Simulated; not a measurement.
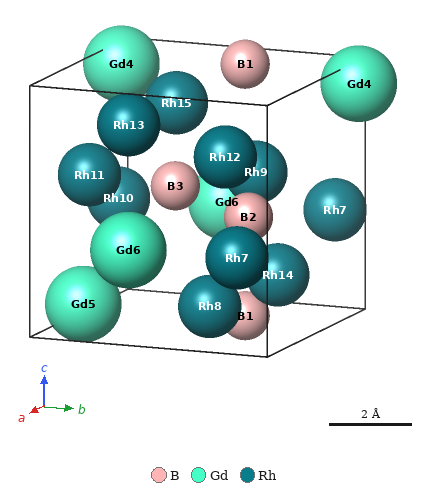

The structure as given in the input (spheres-only view of the cell of the calculation, seen slightly off an axis; atoms are numbered from 1 in the order of the input). An atom can appear more than once, as a periodic image.

Molecular dynamics of GdRh$_{3}$B (part 1 of 8)

The run: molecular dynamics of GdRh$_{3}$B (disordered cell, 15 atoms in the cell). Method and program: DFT PBEsol, scalar-relativistic, plane waves, PAW, spin-polarised.

It belongs to a series of runs on one base structure; here: melt, thermostat set to 2400 K. Figures and captions count atoms from 1; the log counts them from 0 in places.

## Output
```
Warning: md: disabling space-group detection — thermal motion breaks the input geometry's symmetry, so no spatial operation reduces the k-mesh or symmetrises the density; time reversal is kept, so that k and −k are solved as one point where they differ and the mesh holds both, and exact exchange and, on two spinor components, a DFT+U term hold to it where the run has them: on two components no moment then forms, and a state that bears one, which a typed moment (crystal.atoms[].spin; refused beside efield: under a hybrid functional) reaches, can lie lower, under hf by electronvolts; crystal.symmetry.detect: false (a key that needs symmetry detection or time reversal refuses this as the deck is read) with time_reversal: false beside it drops time reversal too
Warning: scf.convergence.dr2_threshold = 1e-6 eV is looser than this run's default, which is 1e-7 eV or tighter. The error in the forces grows as the threshold's square root, so leave the key out unless less accurate forces are enough
Warning: output.stress: scf.convergence.dr2_threshold = 1e-6 eV is looser than the 1.5e-9 eV advised for a printed stress (1e-10 eV for each atom of the cell: 15). What an SCF threshold leaves in a stress goes as its square root, and in the free energy as the threshold itself, and one threshold admits the most on a small cell: of the crystals measured, under no hybrid functional and no lock of the moments, on runs that ended without the residual-converged pass, on stresses that held no estimate of that error, the worst erred by over 100 MPa in a component at 1e-7 eV an atom and by under 5 at 1e-10. Set scf.convergence.dr2_threshold to 1.5e-9 eV or tighter. The threshold is an SCF's pass mark: one that does not reach it within its budget of iterations ends unconverged, or closes short of it on a stop that the run arms, and scf.convergence.dr2_threshold's page says what that costs each kind of run
Gd: projections on atomic orbitals take those of the free atom [Kr 4d10] 4f7 5s2 5p6 5d1 6s2, of charge +0.00 (hamiltonian.pseudopotentials.projection_atoms); the dataset's partial waves leave at most 2.5e-4 of an orbital's norm unspanned inside its sphere
Engine: dft, x86_64-unknown-linux-gnu
Pseudopotentials: kind: paw
Pseudopotential: B, paw, valence charge 3, recommended cutoff 420 eV (normal), B.paw
Pseudopotential: Gd, paw, valence charge 18, recommended cutoff 420 eV (normal), Gd.paw
Pseudopotential: Rh, paw, valence charge 17, recommended cutoff 420 eV (normal), Rh.paw
Functional definition: PBEsol
  exchange = pbesol_x
  correlation = pbesol_c
Crystal: 15 atoms, lattice volume = 248.788 Å³
Basis set: ecut = 420 eV, 4945 PW (Γ), exchange–correlation on 90×90×90 points (8 copies of the dense FFT grid, shifted against one another)
Bands: 144, of which v1, the nominal top of the filled ones, is band 108 counted from 1 (107 counted from 0)
Symmetry: 1 space group operations
k-points: 1
Non-local potential: B, projectors of the file, l = 0: 2, l = 1: 2, l = 2: 1
Non-local potential: Gd, projectors of the file, l = 0: 3, l = 1: 2, l = 2: 2, l = 3: 3
Non-local potential: Rh, projectors of the file, l = 0: 3, l = 1: 2, l = 2: 2, l = 3: 1
PAW form: soft (Blöchl's): semilocal exchange-correlation on the pseudo side does not see the compensation charge
PAW frozen core: B, regenerated for the run's functional, and the local potential with it (the file was generated under x = pbe(κ = 0.804, μ = 0.2195149727645171), c = pbe(β = 0.06672455060314922))
PAW frozen core: Gd, regenerated for the run's functional, and the local potential with it (the file was generated under x = pbe(κ = 0.804, μ = 0.2195149727645171), c = pbe(β = 0.06672455060314922))
PAW frozen core: Rh, regenerated for the run's functional, and the local potential with it (the file was generated under x = pbe(κ = 0.804, μ = 0.2195149727645171), c = pbe(β = 0.06672455060314922))
PAW one-centre angular grid: B, 110 points (default); XC on 64 Gauss nodes
PAW one-centre angular grid: Gd, 590 points (default); XC on 64 Gauss nodes
PAW one-centre angular grid: Rh, 590 points (default); XC on 64 Gauss nodes
Initial density: superposition of atomic densities (chi_scale 0.1, normalization cell, long waves kept (reshape's long-wave potential 0.02 eV rms))
Starting moments: Σ|m| = 22.92 μB on 3 of 15 sites
Initial wavefunctions: pseudopotential atomic-orbital guess
Functional: x = pbesol(κ = 0.804, μ = 0.12345679012345678), c = pbesol(β = 0.046)
SCF iter   1: F=—  HF=-85272.644370 eV  |F-HF|=—  |Δ(HF+E_count)|=         —  Δρ=5.51e-1 (↑2.31e-1 ↓5.51e-1)  dr2=2.39e3  dr2_m=8.95e1  M=3.316 μB ∫|m|=4.865 μB  β_m=0.02  ethr=3.10e-3  ⟨swp⟩=5.5  Hψ=956  notcnv=0  defer=2
Mixer restart at iter 1: flushing history
preconditioner: auto → Kerker (q_TF=auto, 2.665 Å⁻¹)  [metal: Δε(μ)=0.028 eV  Ē_g=8.366 eV  σ=0.100 eV  W_gap=0.15  n_scr=80 (ndim 8)  ℏωp=27.7 eV  f_vac=0.000  D(μ)=18.87/eV (n_scr^D=202)]
spin=Collinear: Kerker preconditioning applied to the charge; magnetization (m = ρ↑ − ρ↓) channel mixes plain (no charge-response kernel on spin).
SCF iter   2: F=—  HF=-85229.852469 eV  |F-HF|=—  |Δ(HF+E_count)|=    4.28e1  Δρ=4.48e-1 (↑2.09e-1 ↓4.48e-1)  dr2=1.76e3  dr2_m=5.50e1  M=5.553 μB ∫|m|=6.997 μB  β_m=0.03  ethr=3.10e-3  ⟨swp⟩=2.5  Hψ=572  notcnv=0  defer=38
Mixer restart at iter 2: flushing history
SCF iter   3: F=—  HF=-85208.574590 eV  |F-HF|=—  |Δ(HF+E_count)|=    2.13e1  Δρ=1.62e-1 (↑1.62e-1 ↓1.44e-1)  dr2=2.71e2  dr2_m=2.65e1  M=19.115 μB ∫|m|=20.681 μB  β_m=0.20  ethr=3.10e-3  ⟨swp⟩=2.5  Hψ=458  notcnv=0  defer=38
Mixer restart at iter 3: flushing history
SCF iter   4: F=—  HF=-85194.524850 eV  |F-HF|=—  |Δ(HF+E_count)|=    1.40e1  Δρ=1.69e-1 (↑1.02e-1 ↓1.69e-1)  dr2=3.74e1  dr2_m=3.72e1  M=21.043 μB ∫|m|=23.019 μB  β_m=0.22  ethr=3.10e-3  ⟨swp⟩=3.0  Hψ=551  notcnv=0  defer=42
Mixer restart at iter 4: flushing history
SCF iter   5: F=—  HF=-85191.666285 eV  |F-HF|=—  |Δ(HF+E_count)|=    2.86e0  Δρ=1.37e-1 (↑8.44e-2 ↓1.37e-1)  dr2=2.91e1  dr2_m=2.44e1  M=21.037 μB ∫|m|=22.851 μB  β_m=0.39  ethr=3.10e-3  ⟨swp⟩=2.5  Hψ=530  notcnv=0  defer=43
Mixer restart at iter 5: flushing history
SCF iter   6: F=—  HF=-85188.078513 eV  |F-HF|=—  |Δ(HF+E_count)|=    3.59e0  Δρ=9.15e-2 (↑5.62e-2 ↓9.15e-2)  dr2=1.90e1  dr2_m=1.02e1  M=20.907 μB ∫|m|=22.500 μB  β_m=0.78  ethr=3.10e-3  ⟨swp⟩=3.0  Hψ=611  notcnv=0  defer=38
Mixer restart at iter 6: flushing history
SCF iter   7: F=—  HF=-85185.027877 eV  |F-HF|=—  |Δ(HF+E_count)|=    3.05e0  Δρ=3.26e-2 (↑2.05e-2 ↓3.26e-2)  dr2=8.09e0  dr2_m=7.38e-1  M=20.731 μB ∫|m|=22.045 μB  β_m=1.00  ethr=3.10e-3  ⟨swp⟩=2.5  Hψ=493  notcnv=0  defer=38
SCF iter   8: F=—  HF=-85187.357696 eV  |F-HF|=—  |Δ(HF+E_count)|=    2.33e0  Δρ=1.99e-2 (↑1.17e-2 ↓1.99e-2)  dr2=2.31e0  dr2_m=1.26e-1  M=20.991 μB ∫|m|=22.326 μB  β_m=1.00  ethr=3.10e-3  ⟨swp⟩=2.5  Hψ=392  notcnv=0  defer=38
SCF iter   9: F=—  HF=-85189.466929 eV  |F-HF|=—  |Δ(HF+E_count)|=    2.11e0  Δρ=8.50e-3 (↑8.50e-3 ↓8.15e-3)  dr2=9.19e-1  dr2_m=5.04e-3  M=20.884 μB ∫|m|=22.403 μB  β_m=0.30  ethr=1.07e-3  ⟨swp⟩=2.5  Hψ=462  notcnv=0  defer=38
SCF iter  10: F=—  HF=-85190.907699 eV  |F-HF|=—  |Δ(HF+E_count)|=    1.44e0  Δρ=4.38e-3 (↑3.11e-3 ↓4.38e-3)  dr2=9.04e-2  dr2_m=1.81e-2  M=20.849 μB ∫|m|=22.496 μB  β_m=1.00  ethr=4.25e-4  ⟨swp⟩=3.0  Hψ=430  notcnv=0  defer=38
SCF iter  11: F=—  HF=-85191.483796 eV  |F-HF|=—  |Δ(HF+E_count)|=   5.76e-1  Δρ=2.76e-3 (↑2.29e-3 ↓2.76e-3)  dr2=6.11e-2  dr2_m=3.36e-3  M=20.766 μB ∫|m|=22.655 μB  β_m=1.00  ethr=4.19e-5  ⟨swp⟩=2.5  Hψ=441  notcnv=0  defer=38
SCF iter  12: F=—  HF=-85191.821157 eV  |F-HF|=—  |Δ(HF+E_count)|=   3.37e-1  Δρ=1.33e-3 (↑1.28e-3 ↓1.33e-3)  dr2=1.91e-2  dr2_m=1.39e-3  M=20.687 μB ∫|m|=22.741 μB  β_m=0.30  ethr=2.83e-5  ⟨swp⟩=2.0  Hψ=427  notcnv=0  defer=38
SCF iter  13: F=—  HF=-85192.006324 eV  |F-HF|=—  |Δ(HF+E_count)|=   1.85e-1  Δρ=1.67e-3 (↑1.18e-3 ↓1.67e-3)  dr2=9.91e-3  dr2_m=2.19e-3  M=20.639 μB ∫|m|=22.721 μB  β_m=0.30  ethr=8.85e-6  ⟨swp⟩=2.0  Hψ=488  notcnv=0  defer=38
Mixer restart at iter 13: flushing history
spin-set hold released at iteration 13 (site moments contracting): the magnetisation degrees of freedom join the quasi-Newton model from the next iteration; the mixer history was flushed
SCF iter  14: F=—  HF=-85192.095977 eV  |F-HF|=—  |Δ(HF+E_count)|=   8.97e-2  Δρ=1.21e-3 (↑9.75e-4 ↓1.21e-3)  dr2=3.01e-3  dr2_m=1.81e-3  M=20.616 μB ∫|m|=22.763 μB  β_m=0.65  ethr=4.59e-6  ⟨swp⟩=2.0  Hψ=389  notcnv=0  defer=38
SCF iter  15: F=—  HF=-85192.191106 eV  |F-HF|=—  |Δ(HF+E_count)|=   9.51e-2  Δρ=1.46e-3 (↑1.46e-3 ↓9.45e-4)  dr2=1.09e-2  dr2_m=1.65e-3  M=20.485 μB ∫|m|=22.887 μB  β_m=0.59  ethr=1.39e-6  ⟨swp⟩=2.5  Hψ=509  notcnv=0  defer=38
SCF iter  16: F=—  HF=-85192.189868 eV  |F-HF|=—  |Δ(HF+E_count)|=   1.24e-3  Δρ=9.41e-4 (↑6.17e-4 ↓9.41e-4)  dr2=2.02e-3  dr2_m=1.07e-3  M=20.494 μB ∫|m|=22.928 μB  β_m=0.79  ethr=1.39e-6  ⟨swp⟩=2.0  Hψ=414  notcnv=0  defer=38
SCF iter  17: F=—  HF=-85192.190342 eV  |F-HF|=—  |Δ(HF+E_count)|=   4.74e-4  Δρ=6.20e-4 (↑6.20e-4 ↓5.28e-4)  dr2=1.36e-3  dr2_m=5.37e-4  M=20.439 μB ∫|m|=22.972 μB  β_m=0.90  ethr=9.33e-7  ⟨swp⟩=2.0  Hψ=439  notcnv=0  defer=38
SCF iter  18: F=—  HF=-85192.190778 eV  |F-HF|=—  |Δ(HF+E_count)|=   4.35e-4  Δρ=4.93e-4 (↑3.67e-4 ↓4.93e-4)  dr2=2.41e-3  dr2_m=9.35e-5  M=20.405 μB ∫|m|=23.016 μB  β_m=0.75  ethr=6.28e-7  ⟨swp⟩=2.0  Hψ=413  notcnv=0  defer=38
SCF iter  19: F=—  HF=-85192.190633 eV  |F-HF|=—  |Δ(HF+E_count)|=   1.45e-4  Δρ=2.64e-4 (↑2.64e-4 ↓1.52e-4)  dr2=4.12e-4  dr2_m=4.21e-5  M=20.388 μB ∫|m|=23.037 μB  β_m=0.68  ethr=6.28e-7  ⟨swp⟩=2.0  Hψ=394  notcnv=0  defer=38
SCF iter  20: F=—  HF=-85192.190597 eV  |F-HF|=—  |Δ(HF+E_count)|=   3.59e-5  Δρ=1.12e-4 (↑1.12e-4 ↓9.78e-5)  dr2=9.87e-5  dr2_m=1.06e-5  M=20.377 μB ∫|m|=23.048 μB  β_m=0.75  ethr=1.91e-7  ⟨swp⟩=2.0  Hψ=378  notcnv=0  defer=38
SCF iter  21: F=—  HF=-85192.190605 eV  |F-HF|=—  |Δ(HF+E_count)|=   8.61e-6  Δρ=8.46e-5 (↑8.21e-5 ↓8.46e-5)  dr2=7.73e-5  dr2_m=3.57e-6  M=20.373 μB ∫|m|=23.053 μB  β_m=0.60  ethr=4.57e-8  ⟨swp⟩=2.0  Hψ=432  notcnv=0  defer=38
SCF iter  22: F=—  HF=-85192.190592 eV  |F-HF|=—  |Δ(HF+E_count)|=   1.30e-5  Δρ=2.30e-5 (↑2.30e-5 ↓1.76e-5)  dr2=2.12e-6  dr2_m=6.02e-7  M=20.370 μB ∫|m|=23.058 μB  β_m=0.80  ethr=3.58e-8  ⟨swp⟩=2.0  Hψ=390  notcnv=0  defer=38
SCF iter  23: F=—  HF=-85192.190593 eV  |F-HF|=—  |Δ(HF+E_count)|=   9.05e-7  Δρ=2.07e-5 (↑1.59e-5 ↓2.07e-5)  dr2=4.42e-6  dr2_m=1.87e-7  M=20.370 μB ∫|m|=23.059 μB  β_m=0.80  ethr=4.63e-10  ⟨swp⟩=11.0  Hψ=1397  notcnv=0
SCF iter  24: F=-85192.190593 eV  HF=-85192.190593 eV  |F-HF|=3.59e-7  |Δ(HF+E_count)|=   1.63e-7  Δρ=9.37e-6 (↑9.37e-6 ↓5.55e-6)  dr2=3.99e-7  dr2_m=7.30e-8  M=20.370 μB ∫|m|=23.059 μB  ethr=4.63e-10  ⟨swp⟩=3.0  Hψ=846  notcnv=0
SCF 1 converged in 24 iterations: F = -85192.190593 eV  dr2 = 3.99e-7
  greatest PAW one-centre occupation: 1.000 electrons in one spin orbital (limit 2), on the Rh atom at site 13 (counted from 0), in its partial waves of l = 0
md step     0: t =     0.00 fs  T =  2240.0 K  F+E_penalty+E_count = -85192.19059269 eV  E_kin = 4.343136 eV  P_inst = -3.6489 GPa  (24 SCF iters)
Initial density: handed on by an earlier stage of this run
Starting moments: Σ|m| = 22.92 μB on 3 of 15 sites; this step starts from the density that it was given
Initial wavefunctions: those handed on with the density
iter 1 solved again at ethr=2.18e-5 eV; its pass at ethr=3.10e-3 eV (dr2=4.71e-2 eV) is discarded
SCF iter   1: F=—  HF=-85192.160523 eV  |F-HF|=—  |Δ(HF+E_count)|=         —  Δρ=5.85e-3 (↑5.51e-3 ↓5.85e-3)  dr2=4.93e-2  dr2_m=5.96e-2  M=20.431 μB ∫|m|=23.001 μB  β_m=0.30  ethr=2.18e-5  ⟨swp⟩=2.0  Hψ=942  notcnv=0
preconditioner: auto → Resta (q_TF=auto, 2.665 Å⁻¹)  ε∞=13.1  [insulator: Δε(μ)=0.110 eV  Ē_g=7.965 eV  σ=0.100 eV  W_gap=0.56  n_scr=80 (ndim 8)  ℏωp=27.7 eV  f_vac=0.000  D(μ)=9.08/eV (n_scr^D=80)  ε∞_Penn≈13.1]
spin=Collinear: Resta preconditioning applied to the charge; magnetization (m = ρ↑ − ρ↓) channel mixes plain (no charge-response kernel on spin).
SCF iter   2: F=—  HF=-85192.164045 eV  |F-HF|=—  |Δ(HF+E_count)|=   3.52e-3  Δρ=4.22e-3 (↑3.85e-3 ↓4.22e-3)  dr2=1.91e-2  dr2_m=3.09e-2  M=20.428 μB ∫|m|=22.994 μB  β_m=0.59  ethr=2.18e-5  ⟨swp⟩=1.0  Hψ=288  notcnv=0
SCF iter   3: F=—  HF=-85192.174985 eV  |F-HF|=—  |Δ(HF+E_count)|=   1.09e-2  Δρ=2.98e-3 (↑2.98e-3 ↓2.13e-3)  dr2=1.06e-1  dr2_m=3.80e-3  M=20.454 μB ∫|m|=22.976 μB  β_m=0.38  ethr=8.84e-6  ⟨swp⟩=2.0  Hψ=441  notcnv=0  recentre
SCF iter   4: F=—  HF=-85192.169015 eV  |F-HF|=—  |Δ(HF+E_count)|=   5.97e-3  Δρ=9.93e-4 (↑9.41e-4 ↓9.93e-4)  dr2=2.19e-3  dr2_m=1.67e-3  M=20.441 μB ∫|m|=22.976 μB  β_m=0.45  ethr=8.84e-6  ⟨swp⟩=2.0  Hψ=347  notcnv=0
SCF iter   5: F=—  HF=-85192.169338 eV  |F-HF|=—  |Δ(HF+E_count)|=   3.23e-4  Δρ=2.65e-4 (↑2.48e-4 ↓2.65e-4)  dr2=3.79e-4  dr2_m=3.72e-5  M=20.446 μB ∫|m|=22.966 μB  β_m=0.59  ethr=1.01e-6  ⟨swp⟩=2.0  Hψ=431  notcnv=0
SCF iter   6: F=—  HF=-85192.169368 eV  |F-HF|=—  |Δ(HF+E_count)|=   3.01e-5  Δρ=1.71e-4 (↑1.71e-4 ↓1.18e-4)  dr2=2.90e-4  dr2_m=1.24e-5  M=20.450 μB ∫|m|=22.961 μB  β_m=0.52  ethr=1.75e-7  ⟨swp⟩=2.5  Hψ=424  notcnv=0
SCF iter   7: F=—  HF=-85192.169348 eV  |F-HF|=—  |Δ(HF+E_count)|=   1.98e-5  Δρ=6.67e-5 (↑6.42e-5 ↓6.67e-5)  dr2=2.53e-5  dr2_m=5.17e-6  M=20.451 μB ∫|m|=22.958 μB  β_m=0.58  ethr=1.34e-7  ⟨swp⟩=1.0  Hψ=288  notcnv=0
SCF iter   8: F=—  HF=-85192.169349 eV  |F-HF|=—  |Δ(HF+E_count)|=   9.36e-7  Δρ=5.03e-5 (↑5.03e-5 ↓3.67e-5)  dr2=7.31e-6  dr2_m=2.94e-6  M=20.452 μB ∫|m|=22.956 μB  β_m=0.79  ethr=1.17e-8  ⟨swp⟩=1.5  Hψ=332  notcnv=0
SCF iter   9: F=—  HF=-85192.169352 eV  |F-HF|=—  |Δ(HF+E_count)|=   2.67e-6  Δρ=4.00e-5 (↑4.00e-5 ↓3.72e-5)  dr2=1.93e-5  dr2_m=8.26e-7  M=20.454 μB ∫|m|=22.953 μB  β_m=0.65  ethr=3.38e-9  ⟨swp⟩=2.0  Hψ=408  notcnv=0
SCF iter  10: F=—  HF=-85192.169351 eV  |F-HF|=—  |Δ(HF+E_count)|=   1.10e-6  Δρ=1.84e-5 (↑1.50e-5 ↓1.84e-5)  dr2=2.94e-6  dr2_m=2.17e-7  M=20.455 μB ∫|m|=22.952 μB  β_m=0.56  ethr=3.38e-9  ⟨swp⟩=2.0  Hψ=398  notcnv=0
SCF iter  11: F=-85192.169351 eV  HF=-85192.169351 eV  |F-HF|=2.46e-7  |Δ(HF+E_count)|=   1.81e-7  Δρ=9.32e-6 (↑9.32e-6 ↓8.72e-6)  dr2=3.56e-7  dr2_m=1.23e-7  M=20.456 μB ∫|m|=22.951 μB  ethr=4.63e-10  ⟨swp⟩=4.5  Hψ=867  notcnv=0
SCF 2 converged in 11 iterations: F = -85192.169351 eV  dr2 = 3.56e-7
[... from here on the iterations of each SCF are left out, up to the last one ...]
md step     1: t =     2.00 fs  T =  2509.1 K  F+E_penalty+E_count = -85192.16935054 eV  E_kin = 4.864988 eV  P_inst = -3.4599 GPa  (11 SCF iters)
[... from here on the SCF iterations and repeated set-up lines of each step are left out, up to the last step ...]
SCF 3 converged in 11 iterations: F = -85192.087298 eV  dr2 = 4.26e-7
md step     2: t =     4.00 fs  T =  2327.6 K  F+E_penalty+E_count = -85192.08729786 eV  E_kin = 4.513023 eV  P_inst = -3.5875 GPa  (11 SCF iters)
SCF 4 converged in 11 iterations: F = -85191.969816 eV  dr2 = 6.75e-7
md step     3: t =     6.00 fs  T =  2271.6 K  F+E_penalty+E_count = -85191.96981593 eV  E_kin = 4.404355 eV  P_inst = -3.5522 GPa  (11 SCF iters)
SCF 5 converged in 11 iterations: F = -85191.826078 eV  dr2 = 1.14e-7
md step     4: t =     8.00 fs  T =  2021.7 K  F+E_penalty+E_count = -85191.82607836 eV  E_kin = 3.919877 eV  P_inst = -3.4952 GPa  (11 SCF iters)
SCF 6 converged in 10 iterations: F = -85191.670228 eV  dr2 = 7.96e-7
md step     5: t =    10.00 fs  T =  2124.0 K  F+E_penalty+E_count = -85191.67022822 eV  E_kin = 4.118245 eV  P_inst = -3.0976 GPa  (10 SCF iters)
SCF 7 converged in 11 iterations: F = -85191.527113 eV  dr2 = 1.27e-7
md step     6: t =    12.00 fs  T =  2226.2 K  F+E_penalty+E_count = -85191.52711305 eV  E_kin = 4.316298 eV  P_inst = -2.7400 GPa  (11 SCF iters)
SCF 8 converged in 10 iterations: F = -85191.424475 eV  dr2 = 8.49e-7
md step     7: t =    14.00 fs  T =  1974.6 K  F+E_penalty+E_count = -85191.42447490 eV  E_kin = 3.828487 eV  P_inst = -2.6775 GPa  (10 SCF iters)
SCF 9 converged in 11 iterations: F = -85191.381292 eV  dr2 = 9.83e-7
md step     8: t =    16.00 fs  T =  1831.5 K  F+E_penalty+E_count = -85191.38129189 eV  E_kin = 3.551105 eV  P_inst = -2.6210 GPa  (11 SCF iters)
SCF 10 converged in 11 iterations: F = -85191.350351 eV  dr2 = 3.28e-7
md step     9: t =    18.00 fs  T =  2008.8 K  F+E_penalty+E_count = -85191.35035142 eV  E_kin = 3.894872 eV  P_inst = -2.3526 GPa  (11 SCF iters)
SCF 11 converged in 11 iterations: F = -85191.298907 eV  dr2 = 1.79e-7
md step    10: t =    20.00 fs  T =  1927.8 K  F+E_penalty+E_count = -85191.29890678 eV  E_kin = 3.737731 eV  P_inst = -2.2574 GPa  (11 SCF iters)
SCF 12 converged in 11 iterations: F = -85191.206724 eV  dr2 = 1.66e-7
md step    11: t =    22.00 fs  T =  1716.4 K  F+E_penalty+E_count = -85191.20672434 eV  E_kin = 3.327893 eV  P_inst = -2.2167 GPa  (11 SCF iters)
SCF 13 converged in 11 iterations: F = -85191.095093 eV  dr2 = 3.00e-7
md step    12: t =    24.00 fs  T =  1499.7 K  F+E_penalty+E_count = -85191.09509311 eV  E_kin = 2.907752 eV  P_inst = -2.1984 GPa  (11 SCF iters)
SCF 14 converged in 11 iterations: F = -85191.014141 eV  dr2 = 3.77e-7
md step    13: t =    26.00 fs  T =  1927.6 K  F+E_penalty+E_count = -85191.01414107 eV  E_kin = 3.737400 eV  P_inst = -1.7444 GPa  (11 SCF iters)
SCF 15 converged in 11 iterations: F = -85190.950977 eV  dr2 = 7.64e-7
md step    14: t =    28.00 fs  T =  1896.5 K  F+E_penalty+E_count = -85190.95097713 eV  E_kin = 3.677178 eV  P_inst = -1.6921 GPa  (11 SCF iters)
SCF 16 converged in 11 iterations: F = -85190.902196 eV  dr2 = 3.55e-7
md step    15: t =    30.00 fs  T =  2145.0 K  F+E_penalty+E_count = -85190.90219632 eV  E_kin = 4.158896 eV  P_inst = -1.3119 GPa  (11 SCF iters)
SCF 17 converged in 11 iterations: F = -85190.824683 eV  dr2 = 2.80e-7
md step    16: t =    32.00 fs  T =  2050.5 K  F+E_penalty+E_count = -85190.82468339 eV  E_kin = 3.975701 eV  P_inst = -1.1250 GPa  (11 SCF iters)
SCF 18 converged in 11 iterations: F = -85190.715766 eV  dr2 = 6.66e-7
md step    17: t =    34.00 fs  T =  1856.3 K  F+E_penalty+E_count = -85190.71576554 eV  E_kin = 3.599230 eV  P_inst = -0.9799 GPa  (11 SCF iters)
SCF 19 converged in 11 iterations: F = -85190.572471 eV  dr2 = 2.53e-7
md step    18: t =    36.00 fs  T =  2314.1 K  F+E_penalty+E_count = -85190.57247113 eV  E_kin = 4.486748 eV  P_inst = -0.1861 GPa  (11 SCF iters)
SCF 20 converged in 11 iterations: F = -85190.430155 eV  dr2 = 5.54e-7
```

The PBEsol dynamics run behind this (15 atoms in its input) needed 4.5 min of wall time on 8 threads of Intel Xeon Platinum 8581C (Emerald Rapids), with a peak memory of 0.77 GiB. The command was `dft run input.yaml --threads 8 --pin off --max-ram 14336MiB --backend cpu --events-out ev --progress --plain --runs-dir out`. The host was shared, and the program was a development build.
